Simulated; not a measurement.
# As (R-3m, 2 atoms in the cell): modes against uniaxial strain along c, part 2 of 3

Wanted: the shifts of the zone-centre modes of As (R-3m, 2 atoms in the cell) with strain.

DFT LDA, scalar-relativistic, plane waves, PAW; PAW set soft_1.

So far: Starting point; Relaxation.

The database entry behind the starting cell differs from later determinations by our own check (old inner coordinate), so it need not match the best structure at ambient conditions.

### 3. Tight relaxation

Phonons need small forces and stress, so the relaxation is finished with tight tolerances on 15×15×15 k points.

input.yaml

```yaml
crystal:
  lattice:
    - [1.8799234706, 1.0853743218, 3.3291350658]
    - [-1.8799234706, 1.0853743218, 3.3291350658]
    - [0.0, -2.1707486436, 3.3291350658]
  atoms:
    - { symbol: As, position: [0.7694852619, 0.7694852619, 0.7694852619] }
    - { symbol: As, position: [0.2305147381, 0.2305147381, 0.2305147381] }
kpoints:
  mp_grid: { grid: [15, 15, 15] }
hamiltonian:
  xc: lda
  pseudopotentials: { kind: paw, paw: { folder: soft_1 }, xc_functional: pbe }
scf:
  occupations: { method: methfessel_paxton, width: 0.2 }
output:
  forces: true
  stress: true
  eigenvalues: true
  write_density: true
  write_potential: true
  elf: true
  volumetric_format: npy
relax:
  adjacent_minimum: "off"
  f_tol: 0.001
  max_steps: 60
  cell: { stress_tol: 0.01 }
```

Started as:

```
> dft run input.yaml --threads 4 --pin off --max-ram 10240MiB --backend cpu --events-out ev --progress --plain --runs-dir out
```

Numbers of over 12 decimals in the logs are rounded to 6 here.

The program printed:

```text
[...]
Crystal: 2 atoms, lattice volume = 40.757 Å³
Basis set: ecut = 420 eV, 773 PW (Γ)
Bands: 19, of which v1, the nominal top of the filled ones, is band 15 counted from 1 (14 counted from 0)
Symmetry: 12 space group operations
[...]
k-points: 344 of 3375
[...]
k-point 343: bands = [... 11 lower, 0.2184, 8.0745, 8.7815, 10.3529, 11.0795, 11.2939, 12.9537, 19.0094]
--- Relaxed structure (3 steps of the walk, 3 accepted, 1 SCFs on fresh bases) ---
[...]
cell:  # Å, volume = 40.7465 Å³
    - [1.880160, 1.085511, 3.327437]
    - [-1.880160, 1.085511, 3.327437]
    - [0, -2.171022, 3.327437]
  atoms:
    - { symbol: As, position: [0.769437, 0.769437, 0.769437] }
    - { symbol: As, position: [0.230563, 0.230563, 0.230563] }
[key lines of the parts left out:]
SCF converged after 5 iterations
Free energy (F): -9547.350687 eV
Fermi energy:    10.722905 eV
P = ⅓ Tr σ = -0.0043 GPa (-0.043 kbar)
```

Wall time 16 s (4 threads of Arm Neoverse V1, shared host); peak memory 0.52 GiB; 61 s of CPU time.

Little changed from the start: no atom moved by 0.005 Å and no cell edge by 0.1 %.

Numbers from this step:

* pressure: -0.004281 GPa
* volume per atom: 20.37 Å³

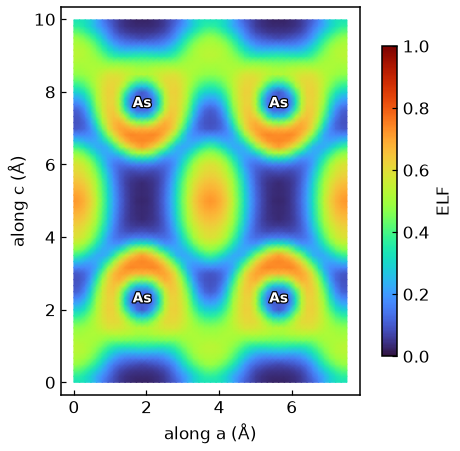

ELF in the ac plane of the conventional cell at fractional y = 0.000, with atoms of As within 0.2 Å of it. It is the smooth field of the valence electrons, not physical close to the nuclei. The map starts off the cell's origin, so that atoms lie inside it.

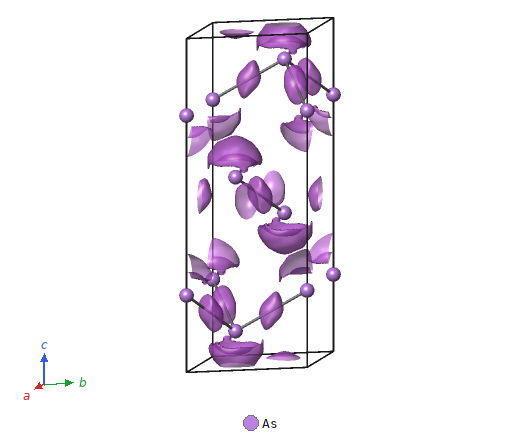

Surface of ELF = 0.66. Bonds to atoms that aren't drawn are left out.

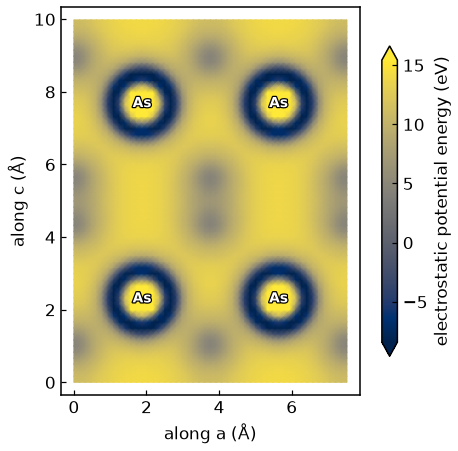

Electrostatic potential energy in the ac plane of the conventional cell at fractional y = 0.000, with atoms of As within 0.2 Å of it. With pseudopotentials it is smooth inside the atoms' cores, unlike the true potential. The map starts off the cell's origin, so that atoms lie inside it.

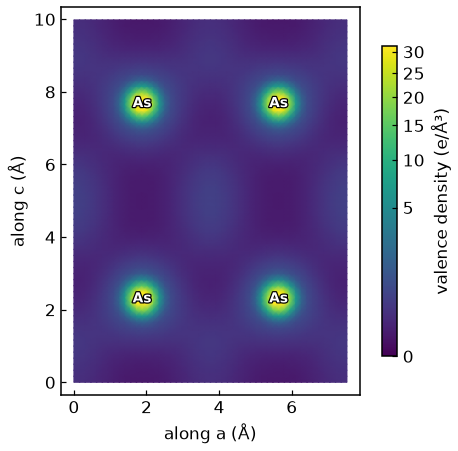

Valence density in the ac plane of the conventional cell at fractional y = 0.000, with atoms of As within 0.2 Å of it. It is the smooth field of the valence electrons, not physical close to the nuclei. The map starts off the cell's origin, so that atoms lie inside it. The colour scale is stretched toward low values.

The largest force component left is 0.021 meV/Å and the pressure is -0.004 GPa, within the tolerances set. The cell now holds 20.37 Å³/atom.

### 4. Zone-centre response at rest

The force constants come from the linear response of the density to a displacement.

The modes at rest are the reference of the series.

input.yaml, the sections that differ from step 3:

```yaml
crystal:
  lattice:
    - [1.880160098, 1.0855109387, 3.3274367041]
    - [-1.880160098, 1.0855109387, 3.3274367041]
    - [0.0, -2.1710218775, 3.3274367041]
  atoms:
    - { symbol: As, position: [0.7694367433, 0.7694367433, 0.7694367433] }
    - { symbol: As, position: [0.2305632567, 0.2305632567, 0.2305632567] }
output:
  eigenvalues: true
phonons:
  method: dfpt
# kpoints, hamiltonian, scf: as in step 3
# relax: removed
```

The program printed:

```text
[...]
Crystal: 2 atoms, lattice volume = 40.746 Å³
Basis set: ecut = 420 eV, 773 PW (Γ), exchange–correlation on 54×54×54 points (8 copies of the dense FFT grid, shifted against one another)
Bands: 19, of which v1, the nominal top of the filled ones, is band 15 counted from 1 (14 counted from 0)
Symmetry: 12 space group operations
k-points: 904 of 3375 (irreducible under 2 space group operations, time reversal used)
[...]
SCF iter   1: F=—  HF=-9547.385355 eV  |F-HF|=—  |Δ(HF+E_count)|=         —  Δρ=2.29e-2  dr2=1.48e-1  ethr=3.10e-3  ⟨swp⟩=5.0  Hψ=77811  notcnv=0
[...]
SCF iter  11: F=-9547.350688 eV  HF=-9547.350688 eV  |F-HF|=3.64e-12  |Δ(HF+E_count)|=  3.64e-12  S|Δr|=    0.00e0  Δρ=6.40e-8  dr2=2.47e-12  ethr=1.00e-12  ⟨swp⟩=5.0  Hψ=67128  notcnv=0
SCF 1 converged in 11 iterations: F = -9547.350688 eV  dr2 = 2.47e-12
[...]
DFPT response loops at Γ: preconditioner auto → Kerker (q_TF=auto, 2.593 Å⁻¹) (partly filled bands, converged f_vac=0.001); β = 1.00, the filter's whole step (`scf.mixing.beta` (0.50) is not read by the response loops under this deck's `scf.mixing.preconditioner`; to damp them name `kerker` or `kerker_dos`, under which they read `scf.mixing.beta`, and type it under 1.00, their step now; both keys bind the ground state too); Broyden in place of MSR1
SCF converged after 11 iterations
[...]
Free energy (F): -9547.350688 eV
[...]
Internal energy: -9547.352007 eV  (E = F + TS)
E sigma→0 (E₀):  -9547.351017 eV
Entropy (-TS):   0.001319 eV (0.660 meV/atom)
Fermi energy:    10.722905 eV
[...]
--- Band table (eV; the first three rows and the last of 904) ---
  k-point 0: bands = [... 11 lower, 5.1676, 8.3268, 8.6072, 8.6072, 12.8864, 13.8981, 13.8981, 17.2345]
  k-point 1: bands = [... 11 lower, 4.8921, 8.3502, 8.5779, 8.6721, 12.9355, 13.7497, 13.7923, 16.8817]
  k-point 2: bands = [... 11 lower, 4.1922, 8.3171, 8.5005, 8.8977, 12.9051, 13.3974, 13.4720, 16.4173]
  k-point 903: bands = [... 11 lower, 0.2184, 8.0745, 8.7815, 10.3529, 11.0795, 11.2938, 12.9537, 19.0094]
--- Phonons (Γ-DFPT): 2 representative perturbations + reference, on 904 of 3375 k-points (Σ response iterations 6) ---
  k mesh reduced under 2 symmetry operations, with k and −k counted as one. Each operation leaves every solved perturbation unchanged. A smaller set is not used because it would not reduce the number of displacements times k-points to solve
  ASR residual: 9.764e-6 → 0.000e0 eV/Å²; symmetrization residual: 9.337e-6 eV/Å²
  ASR residual per site (eV/Å²): 9.76e-6 9.76e-6
  Γ frequencies (cm⁻¹): 0.00 0.00 0.00 163.01 163.01 236.32
  non-analytic LO–TO correction: not included (Born effective charges unavailable; polar crystals: no LO–TO splitting at Γ)
```

The job ended after 60 s (4 threads; peak memory 2.2 GiB; 3.8 min of CPU time).

This step gave:

```yaml
sum_rule_residual_before_enforcement: 9.76e-6 eV/Å²
point_group: -3m
highest_optical_mode_at_the_zone_centre_no_lo_to_term: 236.3 cm⁻¹
lowest_optical_zone_centre_mode: 163.0 cm⁻¹
```

Patterns of degenerate modes are one choice out of their space. Modes at Γ:

| mode | frequency (cm⁻¹) | symmetry |
| --- | --- | --- |
| 1 | 0.0 | acoustic |
| 2 | 0.0 | acoustic |
| 3 | 0.0 | acoustic |
| 4 | 163.0 | Eg |
| 5 | 163.0 | Eg |
| 6 | 236.3 | A1g |

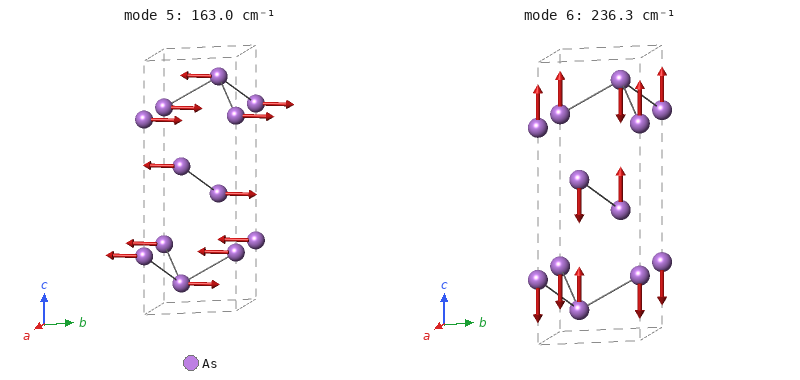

Displacement patterns of modes 5 and 6 at Γ; arrows are exaggerated. Bonds to atoms that aren't drawn are left out. Some periodic images of atoms are drawn too.

Before it was imposed, the acoustic sum rule was missed by 9.8e-6 eV/Å². Small misses are needed for a sound result but don't prove that mesh and cutoff are converged. The lowest optical mode is real, 163 cm⁻¹.

### 5. Relaxation of a member: uniaxial strain of +4 % along c

The cell takes a uniaxial strain of +4 % along c. The strained length and the angles are held, while the rest of the cell and the atoms relax.

input.yaml, the sections that differ from step 4:

```yaml
crystal:
  lattice:
    - [1.8715249054, 1.0805254079, 3.4605341722]
    - [-1.8715249054, 1.0805254079, 3.4605341722]
    - [0.0, -2.1610508159, 3.4605341722]
  atoms:
    - { symbol: As, position: [0.7708774074, 0.7708774074, 0.7708774074] }
    - { symbol: As, position: [0.2291225926, 0.2291225926, 0.2291225926] }
  conventional_axes: [[1, -1, 0], [0, 1, -1], [1, 1, 1]]
output:
  forces: true
  stress: true
  eigenvalues: true
relax:
  adjacent_minimum: "off"
  f_tol: 0.001
  max_steps: 60
  cell: { stress_tol: 0.01, fix: [c, angles] }
# kpoints, hamiltonian, scf: as in step 4
# phonons: removed
```

The program printed:

```text
[...]
k-point 903: bands = [... 11 lower, 0.5739, 4.0275, 6.0883, 6.2031, 11.9533, 15.6620, 16.9761, 17.6766]
--- Relaxed structure (5 steps of the walk, 4 accepted, 1 SCFs on fresh bases) ---
[...]
cell:  # Å, volume = 41.8538 Å³
    - [1.868532, 1.078798, 3.460534]
    - [-1.868532, 1.078798, 3.460534]
    - [0, -2.157595, 3.460534]
  atoms:
    - { symbol: As, position: [0.771338, 0.771338, 0.771338] }
    - { symbol: As, position: [0.228662, 0.228662, 0.228662] }
[key lines of the parts left out:]
SCF converged after 6 iterations
Free energy (F): -9547.340736 eV
Fermi energy:    10.376507 eV
P = ⅓ Tr σ = -0.5927 GPa (-5.927 kbar)
```

Elapsed: 60 s, on 4 threads; peak memory 0.86 GiB; 3.9 min of CPU time.

The steps of the relaxation:

```csv
step,energy less that of the first step (eV),largest force component (eV/Å),pressure (GPa),volume (Å³)
1,0.0000,0.0908,-1.10,41.99
2,-0.0006,0.0214,-0.58,41.89
3,-0.0007,0.0030,-0.55,41.83
4,-0.0004,0.0368,-0.99,42.02
5,-0.0007,0.0001,-0.59,41.85
6*,-0.0007,0.0001,-0.59,41.85
```

Relaxation steps marked * repeat the geometry before them on a plane-wave basis chosen anew for their cell, so energy and pressure can jump there. Relaxation step 4 was tried and not accepted.

```
conventional cell, symmetrised  before   after  change
                         a (Å)   3.743   3.737  -0.2 %
                         b (Å)   3.743   3.737  -0.2 %
                         c (Å)  10.382  10.382  -0.0 %
              volume (Å³/atom)   20.99   20.93  -0.3 %
```

Final coordinates:

```xyz
2
Lattice="1.8685 1.0788 3.4605 -1.8685 1.0788 3.4605 0.0000 -2.1576 3.4605" Properties=species:S:1:pos:R:3 pbc="T T T"
As    0.0000    0.0000    8.0077
As    0.0000    0.0000    2.3739
```

This step gave:

* pressure: -0.5927 GPa
* volume per atom: 20.93 Å³

The largest force component left is 0.062 meV/Å.

### 6. Modes of this member: uniaxial strain of +4 % along c

The zone-centre modes follow for uniaxial strain of +4 % along c.

input.yaml, the sections that differ from step 5:

```yaml
crystal:
  lattice:
    - [1.8685323742, 1.0787976692, 3.4605341722]
    - [-1.8685323742, 1.0787976692, 3.4605341722]
    - [0.0, -2.1575953384, 3.4605341722]
  atoms:
    - { symbol: As, position: [0.771338066, 0.7713380659, 0.771338066] }
    - { symbol: As, position: [0.228661934, 0.2286619341, 0.228661934] }
output:
  eigenvalues: true
phonons:
  method: dfpt
# kpoints, hamiltonian, scf: as in step 5
# relax: removed
```

The program printed:

```text
[...]
Crystal: 2 atoms, lattice volume = 41.854 Å³
Basis set: ecut = 420 eV, 821 PW (Γ), exchange–correlation on 60×60×60 points (8 copies of the dense FFT grid, shifted against one another)
Bands: 19, of which v1, the nominal top of the filled ones, is band 15 counted from 1 (14 counted from 0)
Symmetry: 12 space group operations
k-points: 904 of 3375 (irreducible under 2 space group operations, time reversal used)
[...]
SCF iter   1: F=—  HF=-9547.380199 eV  |F-HF|=—  |Δ(HF+E_count)|=         —  Δρ=2.35e-2  dr2=1.62e-1  ethr=3.10e-3  ⟨swp⟩=5.0  Hψ=78271  notcnv=0
[...]
SCF iter  11: F=-9547.340737 eV  HF=-9547.340737 eV  |F-HF|=5.46e-12  |Δ(HF+E_count)|=  3.64e-12  S|Δr|=    0.00e0  Δρ=1.15e-7  dr2=9.26e-12  ethr=1.00e-12  ⟨swp⟩=5.0  Hψ=70191  notcnv=0
SCF 1 converged in 11 iterations: F = -9547.340737 eV  dr2 = 9.26e-12
[...]
SCF converged after 11 iterations
[...]
Free energy (F): -9547.340737 eV
[...]
Internal energy: -9547.341988 eV  (E = F + TS)
E sigma→0 (E₀):  -9547.341050 eV
Entropy (-TS):   0.001251 eV (0.625 meV/atom)
Fermi energy:    10.376507 eV
[...]
--- Band table (eV; the first three rows and the last of 904) ---
  k-point 0: bands = [... 11 lower, 4.5236, 7.6999, 8.3618, 8.3618, 12.2346, 13.3510, 13.3510, 17.1324]
  k-point 1: bands = [... 11 lower, 4.2997, 7.7450, 8.3201, 8.3218, 12.3497, 13.2005, 13.2797, 16.6784]
  k-point 2: bands = [... 11 lower, 3.7001, 7.7452, 8.2093, 8.3665, 12.4031, 12.9024, 13.0473, 16.1131]
  k-point 903: bands = [... 11 lower, 0.0242, 7.7975, 8.4966, 10.2140, 10.8785, 11.2024, 12.7425, 18.2957]
[...]
ASR residual: 2.612e-5 → 0.000e0 eV/Å²; symmetrization residual: 1.711e-6 eV/Å²
  ASR residual per site (eV/Å²): 2.61e-5 2.61e-5
  Γ frequencies (cm⁻¹): 0.00 0.00 0.00 177.66 177.66 240.59
[...]
```

Wall time 62 s (4 threads); peak memory 2.2 GiB; 3.9 min of CPU time.

Numbers from this step:

* sum-rule residual before enforcement: 2.61e-5 eV/Å²
* highest optical mode at the zone centre (no LO-TO term): 240.6 cm⁻¹
* lowest optical zone-centre mode: 177.7 cm⁻¹

Patterns of degenerate modes are one choice out of their space. Modes at Γ:

| mode | frequency (cm⁻¹) | symmetry |
| --- | --- | --- |
| 1 | 0.0 | acoustic |
| 2 | 0.0 | acoustic |
| 3 | 0.0 | acoustic |
| 4 | 177.7 | Eg |
| 5 | 177.7 | Eg |
| 6 | 240.6 | A1g |

The lowest optical mode is real, 178 cm⁻¹, and the highest lies at 240.6 cm⁻¹.

### 7. Relaxation of a member: uniaxial strain of -4 % along c

The cell takes a uniaxial strain of -4 % along c. The strained length and the angles are held, while the rest of the cell and the atoms relax.

input.yaml, the sections that differ from step 6:

```yaml
crystal:
  lattice:
    - [1.8895060021, 1.0909067989, 3.194339236]
    - [-1.8895060021, 1.0909067989, 3.194339236]
    - [0.0, -2.1818135979, 3.1943392359]
  atoms:
    - { symbol: As, position: [0.7679700137, 0.7679700143, 0.7679700137] }
    - { symbol: As, position: [0.2320299863, 0.2320299857, 0.2320299863] }
  conventional_axes: [[1, -1, 0], [0, 1, -1], [1, 1, 1]]
output:
  forces: true
  stress: true
  eigenvalues: true
relax:
  adjacent_minimum: "off"
  f_tol: 0.001
  max_steps: 60
  cell: { stress_tol: 0.01, fix: [c, angles] }
# kpoints, hamiltonian, scf: as in step 6
# phonons: removed
```

The program printed:

```text
[...]
Crystal: 2 atoms, lattice volume = 39.506 Å³
Basis set: ecut = 420 eV, 773 PW (Γ)
Bands: 19, of which v1, the nominal top of the filled ones, is band 15 counted from 1 (14 counted from 0)
Symmetry: 4 space group operations
k-points: 904 of 3375
[...]
k-point 903: bands = [... 11 lower, 1.5489, 4.3565, 6.5311, 6.8048, 12.8543, 16.9585, 17.7649, 19.2756]
--- Relaxed structure (4 steps of the walk, 4 accepted, 1 SCFs on fresh bases) ---
[...]
cell:  # Å, volume = 39.6550 Å³
    - [1.893055, 1.092956, 3.194339]
    - [-1.893055, 1.092956, 3.194339]
    - [0, -2.185912, 3.194339]
  atoms:
    - { symbol: As, position: [0.767492, 0.767492, 0.767492] }
    - { symbol: As, position: [0.232508, 0.232508, 0.232508] }
[key lines of the parts left out:]
SCF converged after 6 iterations
Free energy (F): -9547.337212 eV
Fermi energy:    11.043874 eV
P = ⅓ Tr σ = 0.9201 GPa (9.201 kbar)
```

Elapsed: 45 s, on 4 threads; peak memory 0.83 GiB; 2.9 min of CPU time.

(Part 2 of 3 ends here.)

[Logs are printed without paths, hosts, clocks, repeated set-up lines and the standing remarks that a program may print on its own settings, such as how far it seeks lower states.]

[Hosts, paths, dates, database ids (printed as entryN), source tags and the programs' standing remarks are cut or masked in the printed files.]
